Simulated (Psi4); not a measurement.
**C2H3N2 (SMILES C=NC=[N]) at UDSD-PBEP86/aug-cc-pVDZ (density fitting for correlation)**

Aim: the vertical ionisation energy of C2H3N2 at UDSD-PBEP86/aug-cc-pVDZ (density fitting for correlation), from 2 runs. 

Program for the calculation: Psi4 1.11.

### Step 1. The molecule

C2H3N2: 7 atoms, total charge 0, spin state doublet. As SMILES, `C=NC=[N]`. The coordinates come from a GFN2-xTB relaxation.

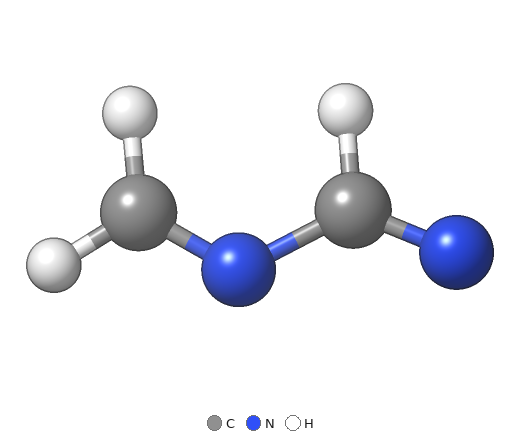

Viewed from a chosen angle; carbon grey, nitrogen blue, hydrogen white.

### Step 2. The energy at UDSD-PBEP86/aug-cc-pVDZ (density fitting for correlation)

Input file job.json:

```json
{
  "schema_name": "qcschema_input",
  "schema_version": 1,
  "molecule": {
    "schema_name": "qcschema_molecule",
    "schema_version": 2,
    "symbols": ["C", "N", "C", "N", "H", "H", "H"],
    "geometry": [-0.76813588, 2.0389389, 0.11160722, -0.99892813, -0.08728645, -0.90892047, 0.58366081, -2.11082408, -0.2987846, 0.5043679, -4.2931365, -1.04832557, -2.0637699, 3.51012848, -0.46167899, 0.63738572, 2.53266764, 1.54798805, 2.10540057, -1.59048799, 1.05813325],
    "molecular_charge": 0,
    "molecular_multiplicity": 2,
    "fix_symmetry": "c1"
  },
  "driver": "energy",
  "model": {
    "method": "dsd-pbep86",
    "basis": "aug-cc-pVDZ"
  },
  "keywords": {
    "reference": "uks",
    "puream": true,
    "e_convergence": 1e-09,
    "d_convergence": 1e-08,
    "scf_type": "pk",
    "dft_radial_points": 99,
    "dft_spherical_points": 590,
    "num_frozen_docc": 4,
    "maxiter": 200
  }
}
```

Started as:

```console
$ psi4 --qcschema job.json -n 1 --memory 1600MB
```

stdout:

```text
[...]
  Running in c1 symmetry.
[...]
  Nuclear repulsion =   99.232590452570420
[...]
  Multiplicity = 2
[...]
  Nalpha       = 15
  Nbeta        = 14
[...]
    Number of basis functions: 119
[...]
   @UKS iter   1:  -186.60866757358113   -7.71142e-01   3.84876e-03 ADIIS/DIIS
[...]
   @UKS iter  23:  -186.75661614285514   -4.06430e-12   7.28593e-09 DIIS
[...]
   @S^2 Observed:                8.435633041E-01
[...]
    Orbital Energies [Eh]
    ---------------------
    Alpha Occupied:
       1A    -15.183441     2A    -15.176217     3A    -10.947824
       4A    -10.943735     5A     -1.208753     6A     -1.135138
       7A     -0.846659     8A     -0.722942     9A     -0.659325
      10A     -0.601291    11A     -0.524594    12A     -0.520170
      13A     -0.435078    14A     -0.417215    15A     -0.375357
    Alpha Virtual:
      16A      0.014225    17A      0.017941    18A      0.034778
      19A      0.049630    20A      0.065792    21A      0.082605
      22A      0.093857    23A      0.121664    24A      0.129285
      25A      0.134043    26A      0.145709    27A      0.146131
[...]
  @UKS Final Energy:  -186.75661614285514
   => Energetics <=
    Nuclear Repulsion Energy =             99.2325904525704203
    One-Electron Energy =                -448.0292191683780629
    Two-Electron Energy =                 169.3579871490592268
    DFT Exchange-Correlation Energy =      -7.3179745761067405
    Empirical Dispersion Energy =           0.0000000000000000
    VV10 Nonlocal Energy =                  0.0000000000000000
    Total Energy =                       -186.7566161428551368
[...]
 Multipole Moments:
 ------------------------------------------------------------------------------------
     Multipole            Electronic (a.u.)      Nuclear  (a.u.)        Total (a.u.)
 ------------------------------------------------------------------------------------
 L = 1.  Multiply by 2.5417464519 to convert [e a0] to [Debye]
 Dipole X            :         -0.2356344            0.5657956            0.3301612
 Dipole Y            :         -2.3628666            3.7731271            1.4102605
 Dipole Z            :         -1.0392797            1.8088278            0.7695481
 Magnitude           :                                                    1.6401357
[...]
```

The result, in JSON:

```text
{
 "driver": "energy",
 "model": {
  "method": "dsd-pbep86",
  "basis": "aug-cc-pVDZ"
 },
 "success": true,
 "return_result": -187.0529063592404,
 "properties": {
  "calcinfo_nbasis": 119,
  "calcinfo_nmo": 119,
  "calcinfo_nalpha": 15,
  "calcinfo_nbeta": 14,
  "calcinfo_natom": 7,
  "nuclear_repulsion_energy": 99.23259045257042,
  "return_energy": -187.0529063592404,
  "scf_one_electron_energy": -448.02921916837806,
  "scf_two_electron_energy": 169.35798714905923,
  "scf_xc_energy": -7.3179745761067405,
  "scf_dipole_moment": [0.33016120792887754, 1.410260458408907, 0.7695480985710281],
  "scf_total_energy": -186.75661614285514,
  "scf_iterations": 23
 }
}
```

Wall time 1.8 min (1 thread of Intel Xeon Platinum 8259CL at 2.50GHz (Skylake/Cascade Lake), shared host); peak memory 0.73 GiB.

### Step 3. The singlet cation

Input file job.in:

```
memory 1600 MB

molecule system {
  1 1
  C     -0.406480     1.078960     0.059060
  N     -0.528610    -0.046190    -0.480980
  C      0.308860    -1.117000    -0.158110
  N      0.266900    -2.271830    -0.554750
  H     -1.092100     1.857480    -0.244310
  H      0.337290     1.340230     0.819160
  H      1.114130    -0.841650     0.559940
  symmetry c1
}

set {
  basis aug-cc-pVDZ
  puream true
  e_convergence 1e-09
  d_convergence 1e-08
  scf_type pk
  dft_radial_points 99
  dft_spherical_points 590
  num_frozen_docc 4
}

e_tot, wfn = energy("dsd-pbep86", return_wfn=True)
```

Started as:

```console
$ psi4 -i job.in -o job.out -n 1
```

job.out:

```text
[...]
  Running in c1 symmetry.
[...]
  Nuclear repulsion =   99.232590382461737
[...]
  Multiplicity = 1
[...]
  Nalpha       = 14
  Nbeta        = 14
[...]
    Number of basis functions: 119
[...]
   @RKS iter   1:  -186.30477579653262   -4.67250e-01   2.51666e-03 DIIS/ADIIS
[...]
   @RKS iter  16:  -186.37573865757628   -3.91367e-11   8.93864e-09 DIIS
[...]
    Orbital Energies [Eh]
    ---------------------
    Doubly Occupied:
       1A    -15.560074     2A    -15.420714     3A    -11.254769
       4A    -11.187921     5A     -1.484064     6A     -1.394697
       7A     -1.090988     8A     -0.975111     9A     -0.894458
      10A     -0.851954    11A     -0.801640    12A     -0.796850
      13A     -0.673488    14A     -0.624840
[...]
  @RKS Final Energy:  -186.37573865757628
   => Energetics <=
    Nuclear Repulsion Energy =             99.2325903824617370
    One-Electron Energy =                -440.0332533637930510
    Two-Electron Energy =                 161.6310271409924439
    DFT Exchange-Correlation Energy =      -7.2061028172374222
    Empirical Dispersion Energy =           0.0000000000000000
    VV10 Nonlocal Energy =                  0.0000000000000000
    Total Energy =                       -186.3757386575762780
[...]
 Multipole Moments:
 ------------------------------------------------------------------------------------
     Multipole            Electronic (a.u.)      Nuclear  (a.u.)        Total (a.u.)
 ------------------------------------------------------------------------------------
 L = 1.  Multiply by 2.5417464519 to convert [e a0] to [Debye]
 Dipole X            :          0.2296291            0.5657956            0.7954247
 Dipole Y            :         -3.0518018            3.7731271            0.7213253
 Dipole Z            :         -0.8905406            1.8088278            0.9182872
 Magnitude           :                                                    1.4128914
[...]
```

It took 64 s on 1 thread of Intel Xeon Platinum 8259CL at 2.50GHz (Skylake/Cascade Lake), shared host; peak memory 0.74 GiB.

### Step 4. Outcome

At UDSD-PBEP86/aug-cc-pVDZ (density fitting for correlation), 4 core orbitals frozen:

| quantity | value |
| --- | --- |
| doublet C2H3N2: total energy | -187.05291 Eh |
| doublet C2H3N2: HOMO energy (SCF part's orbitals) (highest over α and β) | -10.21 eV |
| doublet C2H3N2: LUMO energy (SCF part's orbitals) (lowest over α and β) | 0.33 eV |
| doublet C2H3N2: ⟨S²⟩ | 0.844 |
| singlet cation: total energy | -186.67312 Eh |
| singlet cation: HOMO energy (SCF part's orbitals) | -17.00 eV |
| singlet cation: LUMO energy (SCF part's orbitals) | -9.61 eV |
| singlet cation: HOMO–LUMO gap (SCF part's orbitals) | 7.39 eV |
| vertical ionisation energy (to the singlet cation) | 10.335 eV |

In words: The vertical ionisation energy comes to 10.33 eV (997 kJ/mol). Only the singlet of the ionised species was computed; a triplet could lie lower.
